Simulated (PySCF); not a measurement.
```xyz
17

C    -1.8404   -1.3645   -0.8483
C    -1.2618   -0.5797    0.3084
O    -0.2675   -1.3163    1.0614
C     0.6510   -0.3314    0.7366
Si    2.4345   -0.3544    1.3189
C    -0.1892    0.4411    0.0050
Si   -0.1378    2.0169   -0.9579
F     1.3384    2.6399   -0.7787
H    -2.3869   -2.2279   -0.4761
H    -2.5139   -0.7277   -1.4160
H    -1.0404   -1.7087   -1.4996
H    -2.0471   -0.2275    0.9840
H     3.0772    0.8353    0.7710
H     3.0600   -1.5826    0.8213
H     2.4397   -0.3520    2.7841
H    -1.0401    3.0334   -0.4281
H    -0.2826    1.8182   -2.3960
```

Geometry: GFN2-xTB.

Level of theory: PBE0/pcSseg-1, SCF density, gas phase, non-relativistic in PySCF.

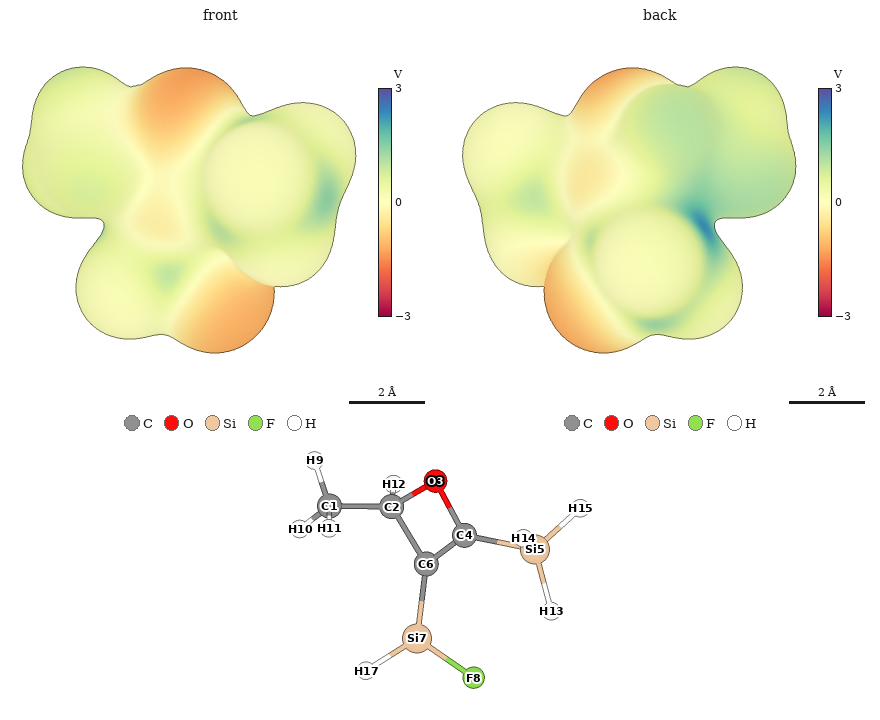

C$_{4}$H$_{9}$FOSi$_{2}$ (SMILES C[C@H]1OC([SiH3])=C1[SiH2]F). The molecular electrostatic potential painted on the density surface at 0.002 e/bohr³, seen from the front and from behind; red is negative and blue positive. The bare structure is drawn below in the same view.

> Which sites attract a positive test charge, and which a negative one?

A positive charge is drawn to the negative regions and a negative charge to the positive ones. The most negative region (about −1.3 V, or −30 kcal/mol for a unit charge) lies over O3, the most positive (about +2.1 V, or +48 kcal/mol for a unit charge) over Si7. O3 is a likely acceptor of a hydrogen bond.

Cost: the PBE0/pcSseg-1 NMR shielding run behind this (17 atoms in its input) took 40 s of wall time on one thread of Arm Neoverse V1, with a peak memory of 0.96 GiB. The host was shared with other jobs, which can slow a run.
